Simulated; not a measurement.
**CH$_{2}$BNSe: a changed input and its effect**

System: CH$_{2}$BNSe.
Method of run A: RKS PBE-D4/def2-TZVPP.

The geometry comes from this level: PBE0-D4/def2-TZVP. Text and figures count atoms from 1; the logs count them from 0 in places.

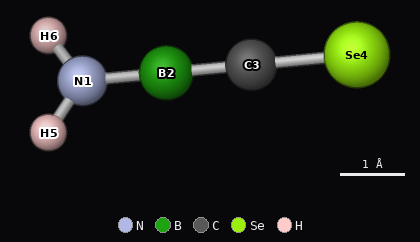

Fig. 1: The structure (ball-and-stick view, seen at a tilt; atoms are numbered from 1 in the order of the input). Bond lengths as drawn: B–C 1.38 Å, B–N 1.36 Å, C–Se 1.71 Å and H–N 1.01 Å.

### Input, run A
```yaml
crystal:
  periodic: [false, false, false]
  atoms:
    - {symbol: N, position_ang: [-0.208917, 1.218309, 0.110319]}
    - {symbol: B, position_ang: [0.020413, -0.117529, -0.010402]}
    - {symbol: C, position_ang: [0.252313, -1.471747, -0.133222]}
    - {symbol: Se, position_ang: [0.540092, -3.149624, -0.285295]}
    - {symbol: H, position_ang: [0.202167, 1.785725, 0.835366]}
    - {symbol: H, position_ang: [-0.806058, 1.734866, -0.516767]}
basis:
  gaussian: {orbitals: def2-TZVPP}
hamiltonian: {xc: pbe, dispersion: d4}
```

Command:
```bash
dft run in.yaml --threads 2 --pin off --events-out ev --progress --plain --max-ram 4352MiB
```

Hardware: 2 threads of Arm Neoverse V2, 23 GiB of memory available, shared host.

### Output (run A)
```
Functional definition: PBE
  parameter kappa = 0.804
  parameter beta = 0.06672455060314922
  exchange = pbe_x(kappa = kappa, mu = beta*pi^2/3)
  correlation = pbe_c(beta = beta)
1009 factors; their error is unknown
mean field evaluation 1: about -68547.0899 eV, gradient 1.0e2 eV
mean field evaluation 2: about -68407.3320 eV, gradient 2.1e2 eV
mean field evaluation 4: about -68564.8204 eV, gradient 4.1e1 eV
mean field evaluation 8: about -68571.2251 eV, gradient 9.6e-1 eV
mean field evaluation 16: about -68571.1975 eV, gradient 9.9e-3 eV
mean field -68571.19748829 eV, -2519.9450284677 hartree, gradient 7.0e-5 eV, S^2 0.000000; 3 other end points of the search recorded, 0 dependent functions left out
reference -68571.19752428 eV, -2519.9450297903 hartree; 27, 27 occupied and 142, 142 virtual orbitals, 1009 factors
Total energy: -68571.31496339 eV, -2519.9493455981 hartree
```

For run B the input was changed thus:
```diff
-    - {symbol: N, position_ang: [-0.208917, 1.218309, 0.110319]}
-    - {symbol: B, position_ang: [0.020413, -0.117529, -0.010402]}
-    - {symbol: C, position_ang: [0.252313, -1.471747, -0.133222]}
-    - {symbol: Se, position_ang: [0.540092, -3.149624, -0.285295]}
-    - {symbol: H, position_ang: [0.202167, 1.785725, 0.835366]}
-    - {symbol: H, position_ang: [-0.806058, 1.734866, -0.516767]}
+    - {symbol: N, position_ang: [-0.402298, 0.897776, -0.228728]}
+    - {symbol: B, position_ang: [0.030692, -0.256508, -0.120844]}
+    - {symbol: C, position_ang: [0.573200, -1.663594, 0.022485]}
+    - {symbol: Se, position_ang: [-0.144831, -3.017580, -0.837627]}
+    - {symbol: H, position_ang: [1.427396, -1.847704, 0.671646]}
+    - {symbol: H, position_ang: [-0.777972, 1.808453, -0.341132]}
```

What does this change do to the results?

With the same method and basis, run B lies 20.1 kcal/mol lower.

### Output (run B)
```
Functional definition: PBE
  parameter kappa = 0.804
  parameter beta = 0.06672455060314922
  exchange = pbe_x(kappa = kappa, mu = beta*pi^2/3)
  correlation = pbe_c(beta = beta)
1009 factors; their error is unknown
mean field evaluation 1: about -68550.1042 eV, gradient 9.8e1 eV
mean field evaluation 2: about -68404.5262 eV, gradient 2.0e2 eV
mean field evaluation 4: about -68557.1711 eV, gradient 7.3e1 eV
mean field evaluation 8: about -68572.0925 eV, gradient 8.0e-1 eV
mean field evaluation 16: about -68572.0600 eV, gradient 9.8e-4 eV
mean field -68572.06003474 eV, -2519.9767264651 hartree, gradient 5.6e-5 eV, S^2 0.000000; 1 other end points of the search recorded, 0 dependent functions left out
reference -68572.06007081 eV, -2519.9767277906 hartree; 27, 27 occupied and 142, 142 virtual orbitals, 1009 factors
Total energy: -68572.18851018 eV, -2519.9814478504 hartree
```

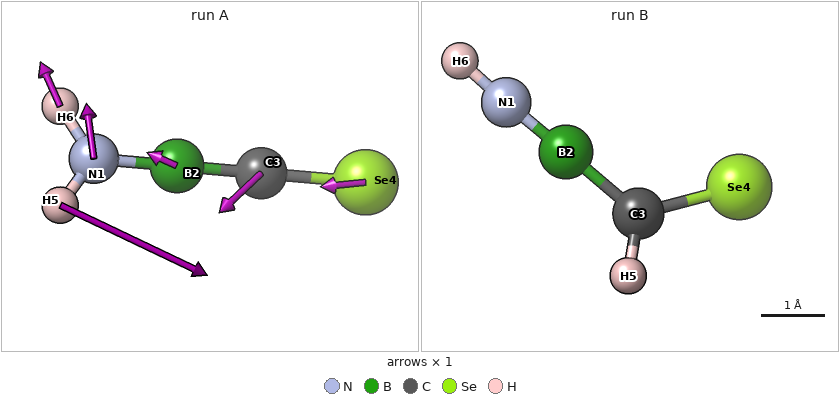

Fig. 2: The two input geometries at one scale (ball-and-stick view, seen at a tilt). The pink arrows on the first give the shifts of the atoms after the best rigid fit, at true length. The atom that moves furthest after the best rigid fit is H5 (2.62 Å). By element the largest moves are H 2.62 Å, C 1.03 Å, N 0.96 Å, Se 0.77 Å, B 0.54 Å. Among the contacts that change: N1–H5 1.008 → 3.420 Å, C3–H5 3.399 → 1.089 Å, B2–C3 1.379 → 1.515 Å, N1–B2 1.361 → 1.238 Å.

### The two runs side by side

| quantity | run A | run B |
| --- | --- | --- |
| outcome | converged | converged |
| total energy (hartree) | −2519.949346 | −2519.981448 |
| basis functions | 169 | 169 |
| wall time (shared host) | 2.6 s | 1.8 s |
